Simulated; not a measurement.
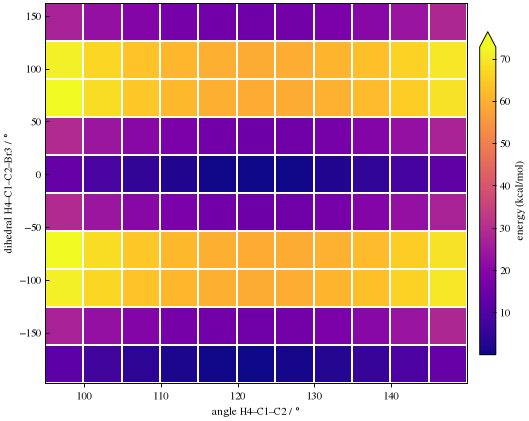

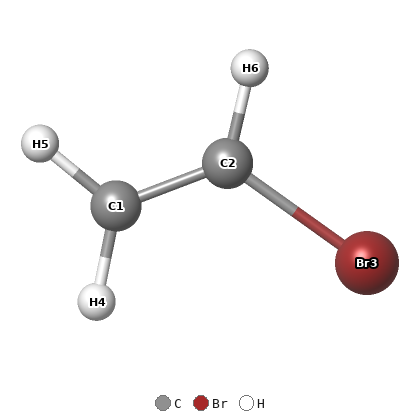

Energy landscape of C2H3Br, SMILES C=CBr. Coordinates scanned: (1) angle H4–C1–C2; (2) dihedral H4–C1–C2–Br3. Nothing is relaxed (all other coordinates rigid). Grid: 11 × 10 points; 66 points were computed and 44 follow by symmetry. Points are written as (first, second). All energies are given in kcal/mol relative to the relaxed molecule at the same level. The dihedral twists a double bond; near 90° a spin-restricted reference is unreliable. Theory: RKS CAM-B3LYP-D4/def2-TZVP.

In the figure: one coloured cell a grid point, one colour for all values above the top of the scale. The second picture is the structure at the lowest point.

Q: Where are the lowest and the highest points?

A: The lowest grid point is at (122.4°, 0°), 0 kcal/mol from the relaxed molecule at the same level. Some other grid points that lie below all their computed neighbours, which need not make them true minima: (122.4°, −180°) (0.19 kcal/mol higher). The highest grid point, (97.4°, −72°), lies 73 kcal/mol above the lowest.

Grid values (kcal/mol):

| dihedral H4–C1–C2–Br3 ↓, angle H4–C1–C2 → | 97.4 | 102.4 | 107.4 | 112.4 | 117.4 | 122.4 | 127.4 | 132.4 | 137.4 | 142.4 | 147.4 |
| --- | --- | --- | --- | --- | --- | --- | --- | --- | --- | --- | --- |
| 144 | 27 | 23 | 19 | 17 | 16 | 15 | 16 | 18 | 20 | 24 | 28 |
| 108 | 71 | 67 | 64 | 61 | 60 | 59 | 60 | 61 | 63 | 66 | 70 |
| 72 | 73 | 68 | 64 | 62 | 60 | 59 | 59 | 60 | 62 | 65 | 69 |
| 36 | 29 | 24 | 20 | 17 | 16 | 15 | 16 | 17 | 19 | 23 | 27 |
| 0 | 14 | 9 | 5 | 2 | 1 | 0 | 1 | 2 | 5 | 8 | 13 |
| −36 | 29 | 24 | 20 | 17 | 16 | 15 | 16 | 17 | 19 | 23 | 27 |
| −72 | 73 | 68 | 64 | 62 | 60 | 59 | 59 | 60 | 62 | 65 | 69 |
| −108 | 71 | 67 | 64 | 61 | 60 | 59 | 60 | 61 | 63 | 66 | 70 |
| −144 | 27 | 23 | 19 | 17 | 16 | 15 | 16 | 18 | 20 | 24 | 28 |
| −180 | 12 | 7 | 4 | 2 | 0 | 0 | 1 | 3 | 6 | 9 | 14 |

Time for the 66 points that were run: 5.3 min on 1 thread of Arm Neoverse V2 (shared host).
